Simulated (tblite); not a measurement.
# Geometry relaxation of CH12OSi4

- system: CH12OSi4
- method: GFN2-xTB geometry optimisation, gas phase (tblite 0.8.0)

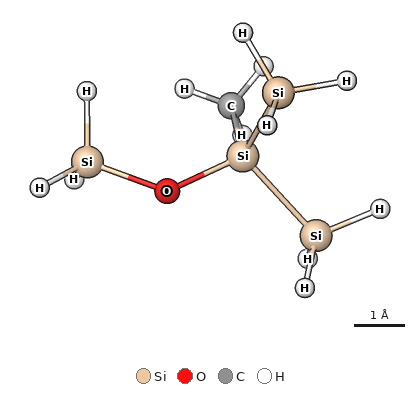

*The starting structure (ball-and-stick view, seen at a tilt).*

Bond lengths as drawn: C–H 1.01 to 1.07 Å, C–Si 1.83 Å, H–Si 1.39 to 1.44 Å, O–Si 1.75 to 1.79 Å and Si–Si 2.21 to 2.23 Å.

The input
```
{"job": {"kind": "relax", "xc": "GFN2-xTB", "basis": "xTB"}, "charge": 0, "multiplicity": 1}
Si    -0.980860     0.631334     0.224489
Si     0.715003    -0.547469    -0.568205
Si    -1.576213    -0.166061     2.225243
O     -0.517157     2.310355     0.377276
Si    -0.849428     3.620754    -0.796701
C     -2.386764     0.516853    -0.942627
H      0.852849    -0.317450    -1.960415
H      1.925673    -0.127725     0.075979
H      0.526208    -1.930470    -0.308978
H     -2.927207     0.195665     2.482852
H     -0.713708     0.408114     3.216031
H     -1.462738    -1.580584     2.200037
H     -0.628907     3.109285    -2.128419
H     -2.184362     4.029756    -0.680196
H      0.012243     4.692977    -0.581068
H     -2.346008    -0.384894    -1.453160
H     -3.300010     0.542264    -0.383918
H     -2.372417     1.278985    -1.612110
```

The first line tells a small driver script what to run in tblite; the rest is the geometry in Å.

Run as:
```bash
OMP_NUM_THREADS=1 python <driver script> task.json out
```

What the program printed
```
step      E/eV     max force
  0    -524.54193    3.537
  1    -525.11517    1.835
  2    -525.35092    1.233
  3    -525.39508    0.821
  4    -525.53520    0.526
  5    -525.56874    0.447
  6    -525.62707    0.433
  7    -525.65895    0.387
  8    -525.69065    0.370
  9    -525.71078    0.387
 10    -525.72911    0.361
 11    -525.74332    0.275
 12    -525.75383    0.274
 13    -525.76094    0.230
 14    -525.76705    0.192
 15    -525.77385    0.270
 16    -525.78029    0.301
 17    -525.78515    0.210
 18    -525.78836    0.154
 19    -525.79064    0.149
 20    -525.79329    0.204
 21    -525.79747    0.289
 22    -525.80296    0.284
 23    -525.80881    0.194
 24    -525.81421    0.218
 25    -525.81997    0.240
 26    -525.82713    0.250
 27    -525.83488    0.263
 28    -525.84242    0.289
 29    -525.84962    0.283
 30    -525.85665    0.238
 31    -525.86366    0.243
 32    -525.86927    0.217
 33    -525.87316    0.137
 34    -525.87584    0.123
 35    -525.87798    0.102
 36    -525.88011    0.111
 37    -525.88237    0.089
 38    -525.88445    0.217
 39    -525.88727    0.140
 40    -525.88952    0.089
 41    -525.89062    0.085
 42    -525.89152    0.072
 43    -525.89266    0.089
 44    -525.89382    0.093
 45    -525.89494    0.075
 46    -525.89562    0.050
 47    -525.89610    0.050
 48    -525.89657    0.052
 49    -525.89714    0.054
 50    -525.89781    0.062
 51    -525.89848    0.064
 52    -525.89900    0.060
 53    -525.89935    0.040
 54    -525.89961    0.039
 55    -525.89991    0.051
 56    -525.90033    0.077
 57    -525.90090    0.086
 58    -525.90159    0.066
 59    -525.90228    0.065
 60    -525.90291    0.053
 61    -525.90353    0.061
 62    -525.90417    0.072
 63    -525.90482    0.056
 64    -525.90540    0.049
 65    -525.90585    0.050
 66    -525.90607    0.084
 67    -525.90662    0.067
 68    -525.90710    0.046
 69    -525.90795    0.048
 70    -525.90829    0.047
 71    -525.90856    0.037
 72    -525.90866    0.028
 73    -525.90874    0.020
 74    -525.90881    0.017
 75    -525.90888    0.022
 76    -525.90893    0.022
 77    -525.90898    0.015
 78    -525.90902    0.015
 79    -525.90906    0.017
 80    -525.90911    0.014
 81    -525.90915    0.013
 82    -525.90919    0.015
 83    -525.90925    0.019
 84    -525.90932    0.022
 85    -525.90941    0.020
 86    -525.90952    0.018
 87    -525.90963    0.023
 88    -525.90976    0.033
 89    -525.90993    0.036
 90    -525.91009    0.048
 91    -525.91026    0.047
 92    -525.91041    0.029
 93    -525.91051    0.025
 94    -525.91058    0.023
 95    -525.91067    0.023
 96    -525.91073    0.025
 97    -525.91079    0.018
 98    -525.91083    0.014
 99    -525.91086    0.010
100    -525.91088    0.010
101    -525.91090    0.015
102    -525.91094    0.022
103    -525.91099    0.026
104    -525.91104    0.020
105    -525.91108    0.014
106    -525.91110    0.010
107    -525.91112    0.008
108    -525.91112    0.007
```

Trajectory as extended XYZ (Å, eV, eV/Å), 6 of the 28 frames kept, from step=0 to step=108
```
18
Properties=species:S:1:pos:R:3:forces:R:3 step=0 energy=-524.54193
Si   -0.9809    0.6313    0.2245    1.1450   2.8680   1.0060
Si    0.7150   -0.5475   -0.5682    0.8820   0.2350  -0.1040
Si   -1.5762   -0.1661    2.2252    0.1080   0.6520   0.3510
O    -0.5172    2.3104    0.3773   -1.1390   0.3740  -2.1860
Si   -0.8494    3.6208   -0.7967    0.7690  -3.1140   1.4900
C    -2.3868    0.5169   -0.9426   -0.8820  -0.6640   1.4710
H     0.8528   -0.3175   -1.9604    0.2890  -0.0650  -1.1150
H     1.9257   -0.1277    0.0760    0.6640   0.0120   0.1900
H     0.5262   -1.9305   -0.3090   -0.0600  -0.9930   0.0820
H    -2.9272    0.1957    2.4829   -0.9310   0.0820   0.4430
H    -0.7137    0.4081    3.2160    0.2440   0.0400   0.6280
H    -1.4627   -1.5806    2.2000    0.0490  -0.9800   0.1420
H    -0.6289    3.1093   -2.1284    0.1050  -0.2760  -0.3560
H    -2.1844    4.0298   -0.6802   -1.3940   0.2590   0.2800
H     0.0122    4.6930   -0.5811    1.1320   1.0250   0.5570
H    -2.3460   -0.3849   -1.4532   -0.1020  -1.6830  -1.0000
H    -3.3000    0.5423   -0.3839   -0.7360   0.0840   0.0740
H    -2.3724    1.2790   -1.6121   -0.1450   2.1460  -1.9530
18
Properties=species:S:1:pos:R:3:forces:R:3 step=20 energy=-525.79329
Si   -0.9736    0.6654    0.2075   -0.1390   0.0790  -0.1270
Si    0.8506   -0.4801   -0.6621    0.0810  -0.0540  -0.0180
Si   -1.6172   -0.0222    2.3324    0.0090  -0.0100   0.0510
O    -0.6398    2.2888    0.1798   -0.0460   0.0240  -0.1100
Si   -0.8417    3.5816   -0.7831    0.0190  -0.0240   0.0090
C    -2.4787    0.4747   -0.9866   -0.0110  -0.0270  -0.0100
H     1.1021   -0.3981   -2.1086   -0.0440   0.0030   0.0030
H     2.1560   -0.1838   -0.0539   -0.0570   0.0160   0.0150
H     0.5823   -1.8992   -0.3708    0.0580   0.0290  -0.0520
H    -3.0062    0.2201    2.7508    0.0140   0.0140  -0.0450
H    -0.8097    0.4042    3.4830    0.0100   0.0200  -0.0760
H    -1.4706   -1.4869    2.2569   -0.0350   0.0500   0.0750
H    -0.6072    3.1920   -2.1801    0.0240   0.0160   0.0880
H    -2.2238    4.0413   -0.6430    0.0300  -0.0060   0.0430
H     0.1416    4.5528   -0.3227    0.0020  -0.0540   0.0580
H    -2.4785   -0.4800   -1.5073    0.0130  -0.0170   0.0390
H    -3.4313    0.5509   -0.4639    0.0360   0.0070   0.0070
H    -2.4681    1.2601   -1.7421    0.0360  -0.0670   0.0470
18
Properties=species:S:1:pos:R:3:forces:R:3 step=44 energy=-525.89382
Si   -1.0673    0.4947    0.0805    0.0610  -0.0240   0.0650
Si    0.8639   -0.4859   -0.7852   -0.0450   0.0180   0.0080
Si   -1.6444    0.1018    2.3049    0.0140  -0.0360   0.0050
O    -0.7594    2.1151    0.0412   -0.0030  -0.0130   0.0160
Si   -0.7590    3.5926   -0.6057   -0.0430   0.0090  -0.0540
C    -2.5865    0.2370   -1.0628    0.0020  -0.0150  -0.0200
H     1.1072   -0.2715   -2.2177   -0.0120  -0.0150  -0.0260
H     2.0791   -0.0075   -0.1168    0.0160   0.0110   0.0150
H     0.8555   -1.9428   -0.5874   -0.0350   0.0270  -0.0140
H    -2.9996    0.5302    2.6846    0.0150  -0.0140   0.0020
H    -0.7457    0.7425    3.2733   -0.0130   0.0080  -0.0190
H    -1.5791   -1.3385    2.6099   -0.0200   0.0750  -0.0460
H    -0.4237    3.4817   -2.0273    0.0040  -0.0010   0.0080
H    -2.1037    4.1479   -0.4442    0.0260  -0.0030   0.0170
H     0.2604    4.3184    0.1408    0.0140   0.0140   0.0330
H    -2.6786   -0.7951   -1.3868   -0.0070  -0.0440   0.0020
H    -3.5143    0.5030   -0.5621   -0.0180   0.0090   0.0210
H    -2.5186    0.8581   -1.9530    0.0450  -0.0080  -0.0130
18
Properties=species:S:1:pos:R:3:forces:R:3 step=64 energy=-525.90540
Si   -1.0753    0.4801    0.0722    0.0000  -0.0070  -0.0240
Si    0.8415   -0.4647   -0.8473    0.0380  -0.0140   0.0000
Si   -1.6649    0.1693    2.2989    0.0120  -0.0060   0.0350
O    -0.8273    2.1049    0.0006   -0.0020  -0.0230   0.0090
Si   -0.7363    3.6227   -0.5297   -0.0170  -0.0080  -0.0280
C    -2.5668    0.1205   -1.0774   -0.0240  -0.0060   0.0180
H     1.0558   -0.2354   -2.2850   -0.0260  -0.0020   0.0210
H     2.0692    0.0146   -0.1985   -0.0010  -0.0220  -0.0020
H     0.8281   -1.9257   -0.6795    0.0000   0.0300   0.0010
H    -3.0068    0.6327    2.6832    0.0050  -0.0050  -0.0200
H    -0.7455    0.8409    3.2251    0.0020  -0.0030   0.0110
H    -1.6236   -1.2556    2.6514   -0.0050  -0.0160  -0.0040
H    -0.3524    3.5899   -1.9424    0.0040   0.0240   0.0130
H    -2.0633    4.2129   -0.3571    0.0180   0.0220   0.0000
H     0.2848    4.2314    0.3163    0.0050   0.0490  -0.0070
H    -2.6997   -0.9473   -1.2281   -0.0080  -0.0050  -0.0130
H    -3.4942    0.5085   -0.6633   -0.0260   0.0110   0.0070
H    -2.4371    0.5820   -2.0534    0.0260  -0.0190  -0.0150
18
Properties=species:S:1:pos:R:3:forces:R:3 step=88 energy=-525.90976
Si   -1.0677    0.4962    0.0752    0.0210   0.0200   0.0140
Si    0.8431   -0.4617   -0.8462   -0.0320   0.0040   0.0060
Si   -1.6605    0.1635    2.3004    0.0030  -0.0180   0.0000
O    -0.8362    2.1244   -0.0157    0.0010  -0.0010  -0.0050
Si   -0.7398    3.6492   -0.5304   -0.0150  -0.0080  -0.0060
C    -2.5544    0.1009   -1.0699   -0.0010   0.0070   0.0110
H     1.0162   -0.2252   -2.2864    0.0120  -0.0080  -0.0080
H     2.0946   -0.0175   -0.2227    0.0080   0.0020   0.0080
H     0.7979   -1.9208   -0.6819    0.0110   0.0000  -0.0030
H    -3.0055    0.6230    2.6730   -0.0110   0.0090  -0.0040
H    -0.7520    0.8042    3.2575    0.0130   0.0160   0.0010
H    -1.6330   -1.2683    2.6277   -0.0010  -0.0120  -0.0140
H    -0.3428    3.6368   -1.9398   -0.0130   0.0000   0.0170
H    -2.0608    4.2506   -0.3497    0.0020  -0.0090  -0.0140
H     0.2713    4.2714    0.3189    0.0190   0.0030   0.0090
H    -2.7295   -0.9696   -1.1265   -0.0120  -0.0180   0.0010
H    -3.4716    0.5649   -0.7155   -0.0140   0.0090   0.0030
H    -2.3830    0.4597   -2.0819    0.0080   0.0040  -0.0140
18
Properties=species:S:1:pos:R:3:forces:R:3 step=108 energy=-525.91112
Si   -1.0613    0.5017    0.0704   -0.0020  -0.0030  -0.0020
Si    0.8505   -0.4633   -0.8397   -0.0030   0.0030   0.0020
Si   -1.6539    0.1480    2.2914   -0.0010  -0.0020  -0.0010
O    -0.8161    2.1271   -0.0224    0.0020  -0.0030   0.0020
Si   -0.7466    3.6524   -0.5396   -0.0010  -0.0010   0.0010
C    -2.5644    0.1185   -1.0583    0.0020   0.0020   0.0000
H     1.0500   -0.2373   -2.2786    0.0000   0.0000  -0.0010
H     2.0900   -0.0100   -0.1973    0.0050   0.0000   0.0000
H     0.8162   -1.9219   -0.6691   -0.0030   0.0000   0.0000
H    -2.9991    0.6061    2.6676    0.0000   0.0040   0.0010
H    -0.7439    0.7711    3.2594    0.0030   0.0020  -0.0010
H    -1.6331   -1.2915    2.5843    0.0010  -0.0040   0.0040
H    -0.3575    3.6426   -1.9499    0.0000  -0.0010  -0.0040
H    -2.0765    4.2329   -0.3615   -0.0070   0.0020   0.0000
H     0.2605    4.2895    0.3045    0.0010  -0.0010   0.0030
H    -2.7910   -0.9444   -1.0611   -0.0010  -0.0010  -0.0020
H    -3.4579    0.6427   -0.7263    0.0020   0.0030  -0.0020
H    -2.3797    0.4176   -2.0877    0.0030   0.0010   0.0000
```

Results in brief

- outcome: converged
- total energy: −525.9111 eV
- hardware: 1 CPU thread, shared host
- wall time: 6.5 s
- peak memory: 0.18 GiB

Hardware: one thread of Intel Xeon Platinum 8375C. The machine was shared with other jobs.
